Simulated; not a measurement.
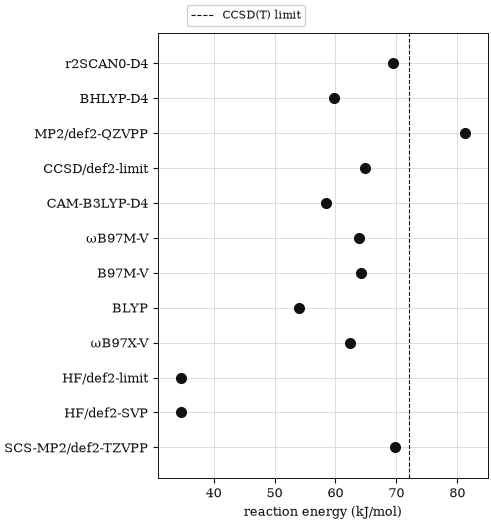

Electronic reaction energy of C₂H₇BSe (CB(C)[SeH]) + H₂ ([H][H]) → C₂H₇B (CBC) + H₂Se ([SeH2]) (SMILES in brackets) at several levels (functionals in def2-TZVPP unless a basis is named), isolated molecules at PBE0-D4 triple-zeta geometries, minima by their frequencies, no zero-point or thermal terms. The line is frozen-core CCSD(T) at the basis limit (MP2 extrapolated from triple and quadruple zeta, plus CCSD(T) less MP2 in a smaller set). No dispersion term is added to BLYP. The distance of MP2/def2-QZVPP, HF/def2-SVP and SCS-MP2/def2-TZVPP to the limit includes basis error.

What range do the values span, the line included?

Answer. From 34.6 kJ/mol (HF/def2-SVP) to 81.3 kJ/mol (MP2/def2-QZVPP).

Which level comes closest to the line (CCSD(T) limit), and which misses most?

Answer. Closest SCS-MP2/def2-TZVPP (69.7 kJ/mol), against 72.1 kJ/mol; farthest HF/def2-SVP (34.6 kJ/mol).

Known limits of this run: no scalar relativity up to krypton; outer-core shells are correlated without core-valence functions, which makes the correlated values less sure.
